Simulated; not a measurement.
# Simulated STM of Ir(111)-(√3×√3)R30°-As, fcc site, part 2 of 3

What would an STM show on Ir(111)-(√3×√3)R30°-As, fcc site at several biases?

Plane-wave DFT, r2SCAN, built-in PAW (the session's first sound run).

So far, work function, upper face (eV): step 2 (relaxation) 4.90.

## (3) Images and spectra

This step: plane-wave DFT, r2SCAN, built-in PAW; Tersoff-Hamann images.

In the Tersoff-Hamann model the current follows the density of the states between the Fermi level and the bias, at the tip's place. That density is a faint tail, so the mesh is dense, empty bands are added and converged tightly, and narrow windows give the spectrum.

input.yaml

```yaml
crystal:
  lattice:
    - [4.7030203061, 0.0, 0.0]
    - [2.3515101531, 4.0729350596, 0.0]
    - [0.0, 0.0, 25.7894857258]
  atoms:
    - { symbol: Ir, position: [1.7e-09, 0.0, 0.3295916828] }
    - { symbol: Ir, position: [0.3333333333, 0.3333333317, 0.3295916828] }
    - { symbol: Ir, position: [0.666666665, 0.6666666683, 0.3295916828] }
    - { symbol: Ir, position: [0.0, 0.6666666667, 0.4155579195] }
    - { symbol: Ir, position: [0.3333333333, 0.0, 0.4155579195] }
    - { symbol: Ir, position: [0.6666666667, 0.3333333333, 0.4155579195] }
    - { symbol: Ir, position: [0.0039794642, 0.3293538692, 0.5005741052] }
    - { symbol: Ir, position: [0.3333333333, 0.6706461308, 0.5005741052] }
    - { symbol: Ir, position: [0.6626872025, 0.0, 0.5005741052] }
    - { symbol: Ir, position: [0.000424776, 0.0, 0.5870296397] }
    - { symbol: Ir, position: [0.3333333333, 0.3329085574, 0.5870296397] }
    - { symbol: Ir, position: [0.6662418907, 0.6670914426, 0.5870296397] }
    - { symbol: As, position: [0.3333333333, 1.0, 0.6588332287] }
kpoints:
  mp_grid: { grid: [18, 18, 1] }
hamiltonian:
  xc: r2scan
scf:
  occupations: { method: fermi_dirac, width: 0.05 }
  convergence: { dr2_threshold: 1.0e-09 }
  n_extra_bands: 26
efield:
  axis: 3
  dipole_correction: true
  ramp_position: 0.97
  ramp_width: 0.06
output:
  band_densities:
    - { e_range: [-0.1, 0] }
    - { e_range: [-0.5, 0] }
    - { e_range: [-1.0, 0] }
    - { e_range: [0, 0.1] }
    - { e_range: [0, 0.5] }
    - { e_range: [0, 1.0] }
    - { e_range: [-2.0, -1.8] }
    - { e_range: [-1.8, -1.6] }
    - { e_range: [-1.6, -1.4] }
    - { e_range: [-1.4, -1.2] }
    - { e_range: [-1.2, -1.0] }
    - { e_range: [-1.0, -0.8] }
    - { e_range: [-0.8, -0.6] }
    - { e_range: [-0.6, -0.4] }
    - { e_range: [-0.4, -0.2] }
    - { e_range: [-0.2, 0.0] }
    - { e_range: [0.0, 0.2] }
    - { e_range: [0.2, 0.4] }
    - { e_range: [0.4, 0.6] }
    - { e_range: [0.6, 0.8] }
    - { e_range: [0.8, 1.0] }
    - { e_range: [1.0, 1.2] }
    - { e_range: [1.2, 1.4] }
    - { e_range: [1.4, 1.6] }
    - { e_range: [1.6, 1.8] }
    - { e_range: [1.8, 2.0] }
  band_residual_tolerance: 0.0001
  dos: { projected: true, e_range: [-5, 4] }
  write_potential: true
  write_density: true
  volumetric_format: npy
```

Run with:

```bash
> dft run input.yaml --threads 8 --pin off --max-ram 12288MiB --backend cpu --events-out ev --progress --plain --runs-dir out
```

Numbers of over 12 decimals in the logs are rounded to 6 here.

Log:

```text
[...]
Crystal: 13 atoms, lattice volume = 494.000 Å³
Basis set: ecut = 500 eV, 12581 PW (Γ), exchange–correlation on 144×144×768 points (64 copies of the dense FFT grid, shifted against one another)
Bands: 136, of which v1, the nominal top of the filled ones, is band 110 counted from 1 (109 counted from 0)
Symmetry: 6 space group operations
[...]
k-points: 37 of 324 (time reversal used)
[...]
SCF iter   1: F=—  HF=-148245.202155 eV  |F-HF|=—  |Δ(HF+E_count)|=         —  Δρ=1.14e-2  dr2=6.28e0  dr2_τ=4.50e-1  ethr=1.77e-3  p=0.138 e·Å  D=5.05e-2 V/Å  ΔV_dip=-1.30 eV  dr2_dipole=1.90e0  V_vac-E_F(+/−)=4.31/5.61 eV  ⟨swp⟩=7.8  Hψ=20558  notcnv=0  defer=252
[...]
SCF iter  15: F=-148245.345828 eV  HF=-148245.345828 eV  |F-HF|=1.28e-9  |Δ(HF+E_count)|=  8.73e-11  Δρ=1.13e-7  dr2=6.81e-10  dr2_τ=9.83e-12  ethr=1.00e-12  p=0.063 e·Å  D=2.32e-2 V/Å  ΔV_dip=-0.60 eV  dr2_dipole=4.75e-11  V_vac-E_F(+/−)=4.92/5.52 eV  ⟨swp⟩=9.7  Hψ=10046  notcnv=0
SCF 1 converged in 15 iterations: F = -148245.345828 eV  dr2 = 6.81e-10
[...]
NSCF: frozen V_eff on 8 k-points
[...]
SCF converged after 15 iterations
[...]
Free energy (F): -148245.345828 eV
[...]
Internal energy: -148245.246376 eV  (E = F + TS)
E sigma→0 (E₀):  -148245.296102 eV
Entropy (-TS):   -0.099453 eV (-7.650 meV/atom)
Fermi energy:    5.962257 eV
Dipole field:    D = 0.023182 V/Å  (p = 0.063286 e·Å, saw-weighted, corrected)
Work function:   Φ+ = 4.9226 eV   Φ− = 5.5204 eV
[...]
--- Band table (eV; the first three rows and the last of 37) ---
  k-point 0: bands = [... 106 lower, 5.1116, 5.3116, 5.9235, 5.9235, 6.1088, 6.1229, 6.1229, 6.4298, ... 22 higher]
  k-point 1: bands = [... 106 lower, 5.1356, 5.1884, 5.8172, 5.9379, 6.0273, 6.1055, 6.1780, 6.3800, ... 22 higher]
  k-point 2: bands = [... 106 lower, 5.1482, 5.2016, 5.4718, 5.8876, 6.0469, 6.1036, 6.4054, 6.4141, ... 22 higher]
  k-point 36: bands = [... 106 lower, 5.6353, 5.7244, 5.7323, 5.7323, 5.9293, 6.0905, 6.0905, 6.1497, ... 22 higher]
--- Band densities, each state counted as filled ---
  window                                       electrons  max residual (eV)  cut levels
  e_range: [-0.1, 0]                            1.154321             3.7e-6           0
  e_range: [-0.5, 0]                            6.123457             3.7e-6           0
  e_range: [-1, 0]                             12.833333             3.7e-6           0
  e_range: [0, 0.1]                             1.203704             5.3e-6           0
  e_range: [0, 0.5]                             6.129630             2.1e-5           0
  e_range: [0, 1]                              14.086420             4.8e-5           0
  e_range: [-2, -1.8]                           2.419753             2.2e-6           0
  e_range: [-1.8, -1.6]                         2.987654             2.3e-6           0
  e_range: [-1.6, -1.4]                         2.709877             2.3e-6           0
  e_range: [-1.4, -1.2]                         2.969136             2.5e-6           0
  e_range: [-1.2, -1]                           3.172840             1.7e-6           0
  e_range: [-1, -0.8]                           2.814815             1.8e-6           0
  e_range: [-0.8, -0.6]                         3.228395             2.3e-6           0
  e_range: [-0.6, -0.4]                         2.037037             2.3e-6           0
  e_range: [-0.4, -0.2]                         2.135802             2.5e-6           0
  e_range: [-0.2, 0]                            2.617284             3.7e-6           0
  e_range: [0, 0.2]                             2.259259             1.1e-5           0
  e_range: [0.2, 0.4]                           2.351852             1.2e-5           0
  e_range: [0.4, 0.6]                           3.179012             4.8e-5           0
  e_range: [0.6, 0.8]                           3.660494             3.3e-5           0
  e_range: [0.8, 1]                             2.635802             2.3e-5           0
  e_range: [1, 1.2]                             2.654321             2.6e-5           0
  e_range: [1.2, 1.4]                           1.777778             1.8e-5           0
  e_range: [1.4, 1.6]                           1.500000             1.9e-5           0
  e_range: [1.6, 1.8]                           0.796296             1.1e-5           0
  e_range: [1.8, 2]                             1.271605             2.4e-5           0
```

Run time: 2.2 min. Hardware: 8 threads of Arm Neoverse V2, shared host; peak memory 6 GiB.

Reading the cycles: dr2 is the Hartree energy of the density residual (eV), the measure of convergence; HF is the Harris–Foulkes estimate of the energy, which meets the free energy F at convergence.

Numbers from this step:

| Property | Result |
| --- | --- |
| energy at zero smearing | -148245.2961 eV |
| work function, upper face | 4.923 eV |
| work function, lower face | 5.520 eV |
| dipole along the normal | 0.06329 e·Å |
| decay constant at -0.1 V | 1.237 Å⁻¹ |
| decay constant at -0.5 V | 1.257 Å⁻¹ |
| decay constant at -1 V | 1.286 Å⁻¹ |
| decay constant at +0.1 V | 1.218 Å⁻¹ |
| decay constant at +0.5 V | 1.232 Å⁻¹ |
| decay constant at +1 V | 1.214 Å⁻¹ |
| step between the vacuum levels | -0.5978 eV |

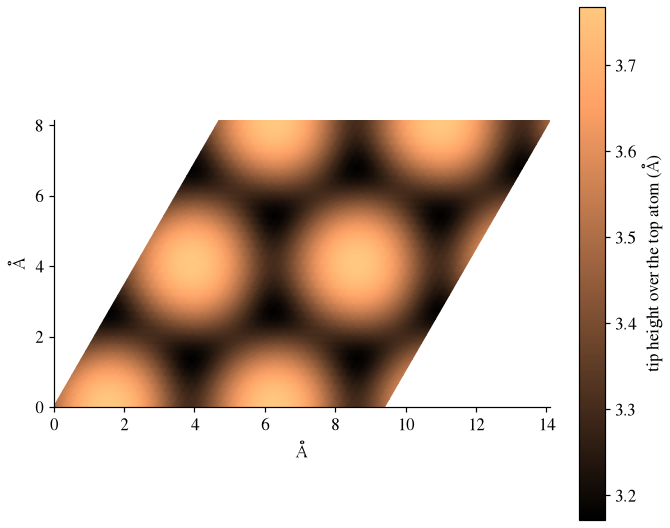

Tip height over the top atom over a1 and a2. Constant current at the density 9.125e-07 e/Å^3, sample bias +0.1 V. The cell is repeated, with its origin at the lower left corner.

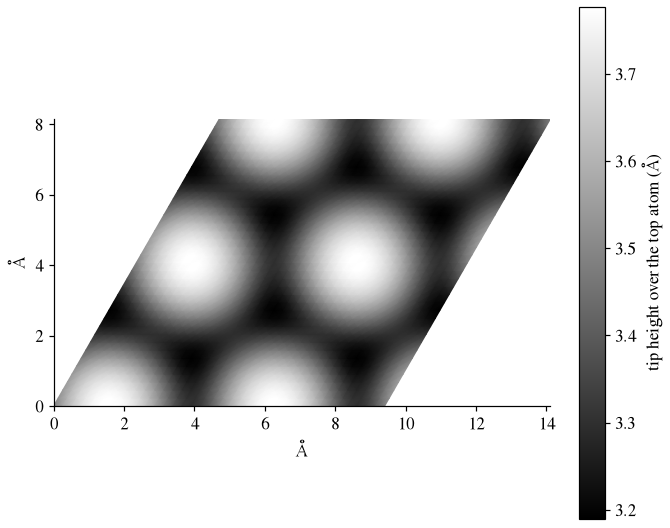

Tip height over the top atom over a1 and a2. Constant current at the density 1.276e-05 e/Å^3, sample bias +1 V. The cell is repeated, with its origin at the lower left corner.

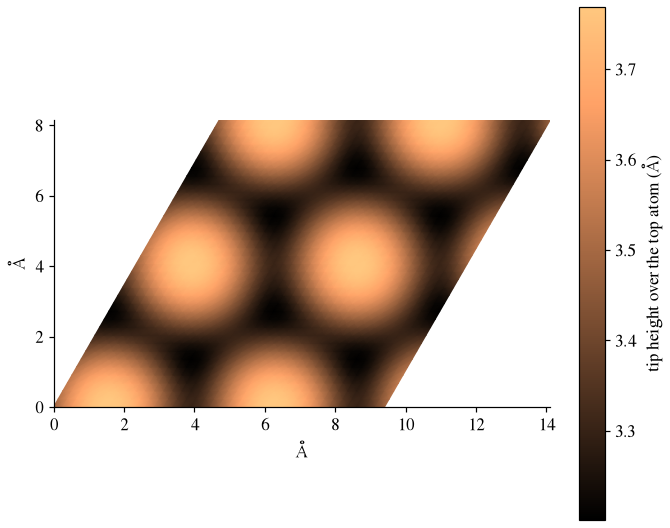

Tip height over the top atom over a1 and a2. Constant current at the density 7.417e-06 e/Å^3, sample bias -0.5 V. The cell is repeated, with its origin at the lower left corner.

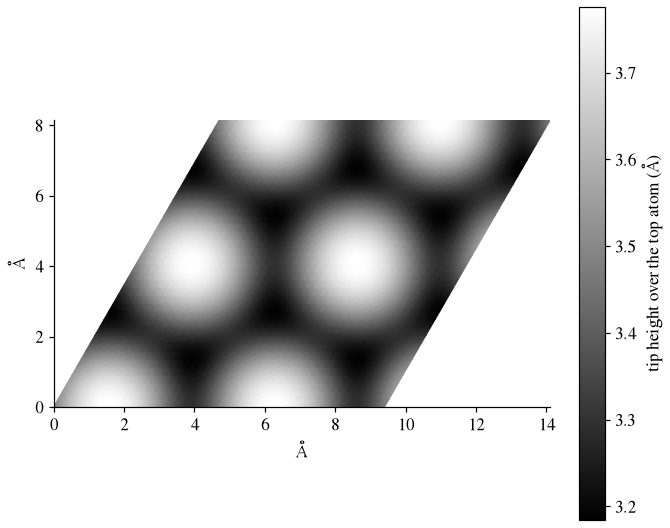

Tip height over the top atom over a1 and a2. Constant current at the density 1.222e-05 e/Å^3, sample bias -1 V. The cell is repeated, with its origin at the lower left corner.

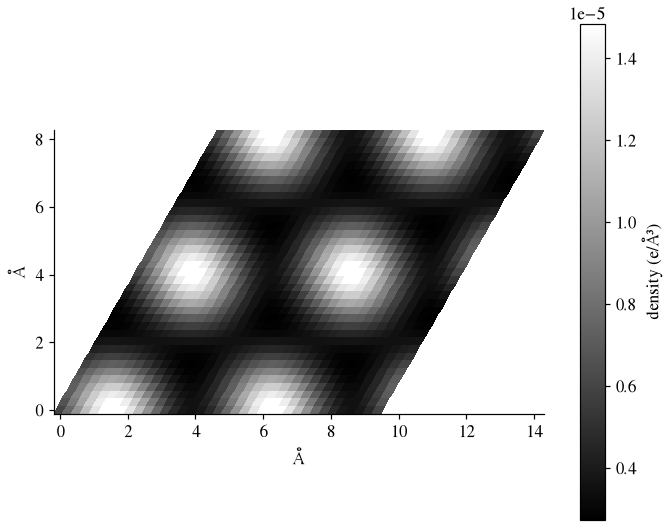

Density over a1 and a2. Constant height 3.5 Å over the top atom, sample bias +0.5 V. The cell is repeated, with its origin at the lower left corner.

Local density of states 4 A over the top atom against energy, zero at the Fermi level; values in e/(Å³ eV):

| energy (eV) | mean over the cell | over As (atom 13) | over Ir (atom 10) |
| --- | --- | --- | --- |
| -1.90 | 2.1e-6 | 5.1e-6 | 2.0e-6 |
| -1.70 | 3.2e-6 | 6.1e-6 | 3.2e-6 |
| -1.50 | 1.7e-6 | 3.7e-6 | 1.7e-6 |
| -1.30 | 2.2e-6 | 4.3e-6 | 2.1e-6 |
| -1.10 | 4.7e-6 | 1.0e-5 | 4.5e-6 |
| -0.90 | 2.3e-6 | 5.2e-6 | 2.2e-6 |
| -0.70 | 3.2e-6 | 6.6e-6 | 3.1e-6 |
| -0.50 | 4.2e-6 | 7.9e-6 | 4.1e-6 |
| -0.30 | 3.7e-6 | 7.0e-6 | 3.6e-6 |
| -0.10 | 3.5e-6 | 6.3e-6 | 3.4e-6 |
| -0.05 | 2.7e-6 | 5.1e-6 | 2.6e-6 |
| 0.05 | 2.7e-6 | 5.0e-6 | 2.7e-6 |
| 0.10 | 2.4e-6 | 4.2e-6 | 2.4e-6 |
| 0.30 | 4.2e-6 | 1.0e-5 | 4.0e-6 |
| 0.50 | 4.2e-6 | 7.9e-6 | 4.2e-6 |
| 0.70 | 4.2e-6 | 6.4e-6 | 4.2e-6 |
| 0.90 | 3.8e-6 | 6.9e-6 | 3.7e-6 |
| 1.10 | 6.0e-6 | 9.2e-6 | 6.0e-6 |
| 1.30 | 1.0e-5 | 2.3e-5 | 9.9e-6 |
| 1.50 | 1.4e-5 | 1.3e-5 | 1.4e-5 |
| 1.70 | 3.1e-6 | 2.0e-6 | 3.3e-6 |
| 1.90 | 2.9e-5 | 2.8e-5 | 3.0e-5 |

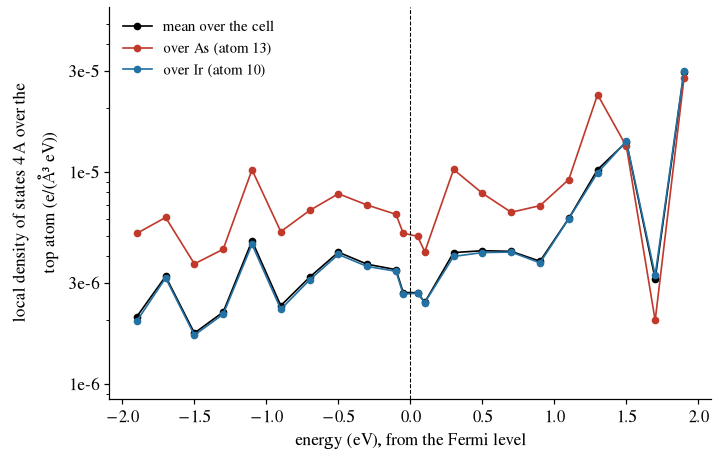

Local density of states 4 A over the top atom, plotted against energy.

States from 0 to 1 eV. Table of planar mean of the window's density by height over the top atom:

```
height over the top atom (Å)  planar mean of the window's density (e/Å³)
                        1.50                                     0.00171
                        1.75                                      9.5e-4
                        2.00                                      5.2e-4
                        2.25                                      2.8e-4
                        2.50                                      1.5e-4
                        2.75                                      8.1e-5
                        3.00                                      4.4e-5
                        3.25                                      2.4e-5
                        3.50                                      1.3e-5
                        3.75                                      6.9e-6
                        4.00                                      3.8e-6
                        4.25                                      2.1e-6
                        4.50                                      1.1e-6
                        4.75                                      6.2e-7
                        5.00                                      3.4e-7
                        5.25                                      1.9e-7
                        5.50                                      1.0e-7
                        5.75                                      5.8e-8
                        6.00                                      3.2e-8
                        6.25                                      1.8e-8
                        6.50                                      1.0e-8
                        6.75                                      5.8e-9
                        7.00                                      3.3e-9
```

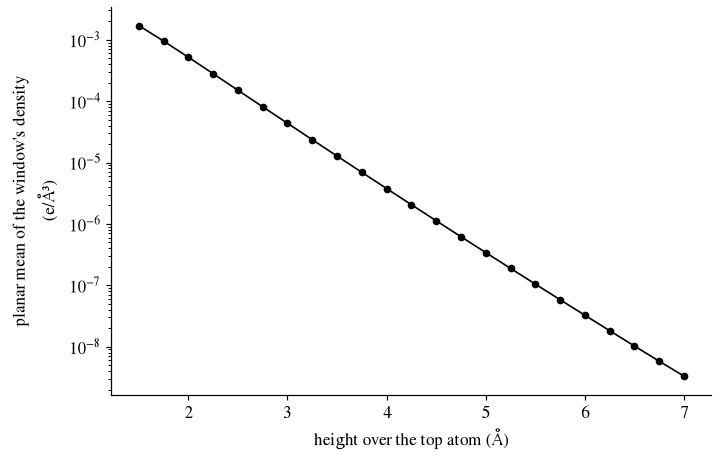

Planar mean of the window's density, plotted against height over the top atom.

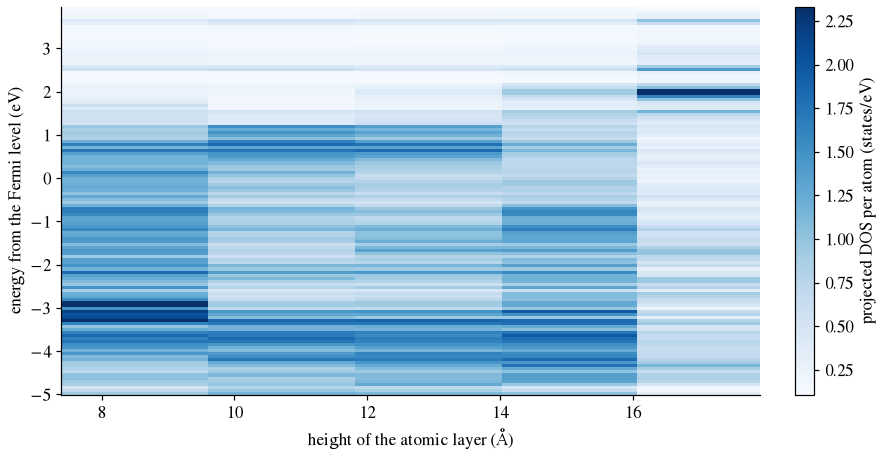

Projected DOS per atom over height of the atomic layer and energy from the Fermi level. Layers: Ir3 Ir3 Ir3 Ir3 As from below.

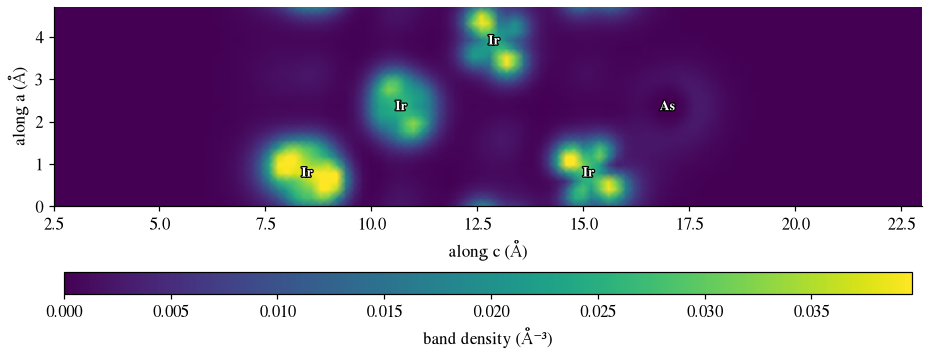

Band density in the ca plane at fractional y = 1.000, with atoms of Ir and As within 0.2 Å of it. The map starts off the cell's origin, so that atoms lie inside it. The far vacuum is left out of the map.

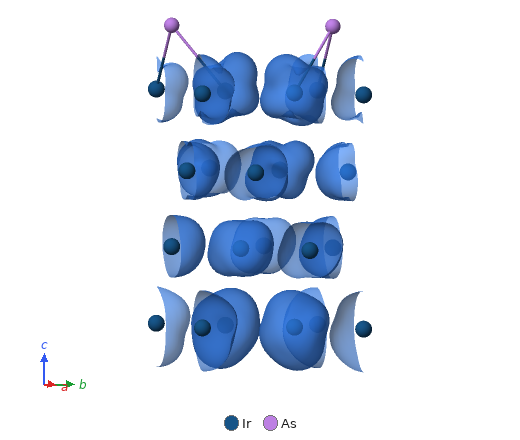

Surface of band density = 0.0078 Å⁻³, which holds about 70 % of the integral of its size. Bonds to atoms that aren't drawn are left out.

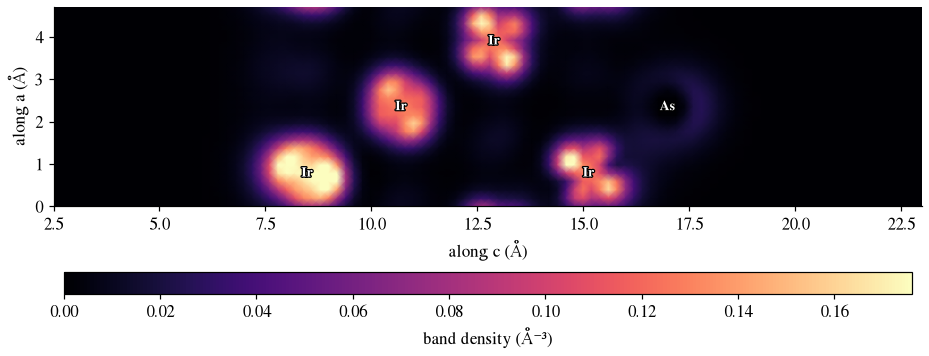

Band density in the ca plane at fractional y = 1.000, with atoms of Ir and As within 0.2 Å of it. The map starts off the cell's origin, so that atoms lie inside it. The far vacuum is left out of the map.

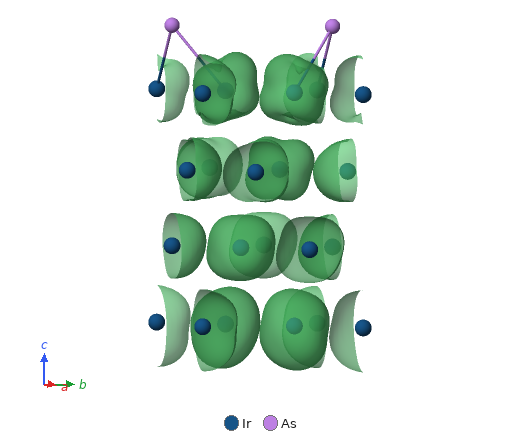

Surface of band density = 0.034 Å⁻³, which holds about 70 % of the integral of its size. Bonds to atoms that aren't drawn are left out.

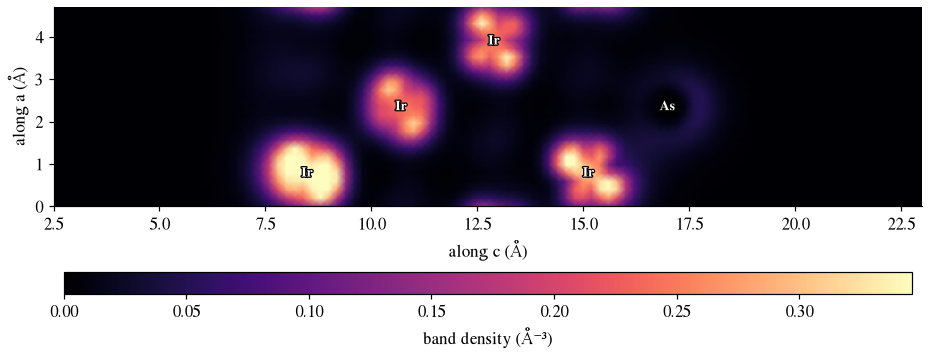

Band density in the ca plane at fractional y = 1.000, with atoms of Ir and As within 0.2 Å of it. The map starts off the cell's origin, so that atoms lie inside it. The far vacuum is left out of the map.

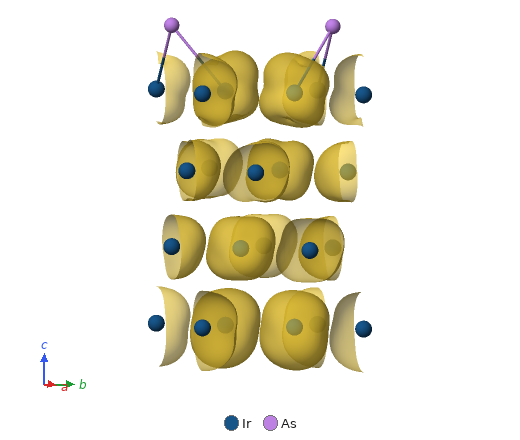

Surface of band density = 0.07 Å⁻³, which holds about 70 % of the integral of its size. Bonds to atoms that aren't drawn are left out.

By hand: a state at energy E under a flat barrier decays with κ = 0.512 √(barrier in eV) Å⁻¹. For the window at +0.1 V the mean barrier is 4.92 − (+0.05) = 4.87 eV, so κ = 1.13 Å⁻¹ for states at the zone centre; the fit gives 1.22 Å⁻¹. It is larger, as for states with momentum along the surface, which decay faster.

Over the biases and setpoints the corrugation runs from 0.58 to 0.74 Å.

(Continued in part 3 of 3.)

[Logs are printed without paths, hosts, clocks, repeated set-up lines and the standing remarks that a program may print on its own settings, such as how far it seeks lower states.]

[Hosts, paths, dates, database ids (printed as entryN), source tags and the programs' standing remarks are cut or masked in the printed files.]
